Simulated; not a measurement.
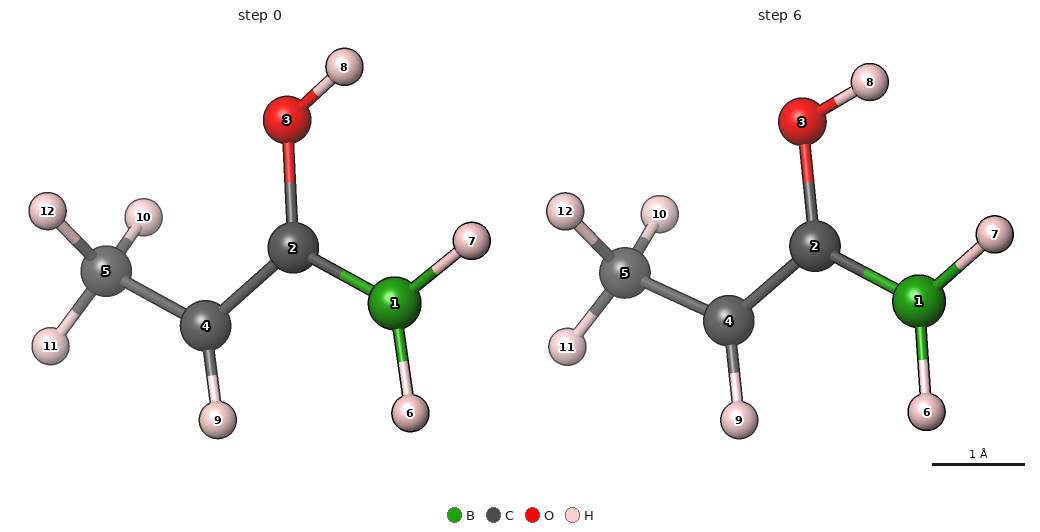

The structure of C₃H₇BO (coarse preliminary run) before (left) and after (right) a relaxation, at one scale.

Style: ball-and-stick. Shown at a tilt.

The start comes from a force field.

These are results of an electronic-structure code, RKS PBE-D4/def2-SVP, not measurements. Set-up: force threshold 0.03 eV/Å; at most 200 steps.

### Summarise the run.

Over 6 geometry steps the energy falls by 38.7 kJ/mol. The largest force component goes from 3 to 0.0085 eV/Å. The atom that moves furthest after the best rigid fit is H8 (0.18 Å). By element the largest moves are H 0.18 Å, C 0.07 Å, O 0.06 Å, B 0.05 Å. Among the contacts that change: C4–H9 1.043 → 1.100 Å, C5–H11 1.077 → 1.106 Å, C2–O3 1.402 → 1.376 Å, B1–H7 1.197 → 1.223 Å. Bond angles that change, for instance: C2–O3–H8 120.4° → 107.1°, C4–C5–H11 107.0° → 112.9°, H10–C5–H12 110.1° → 104.9°. Cost: 9 s on 4 threads of Arm Neoverse V1, with other jobs on the host.
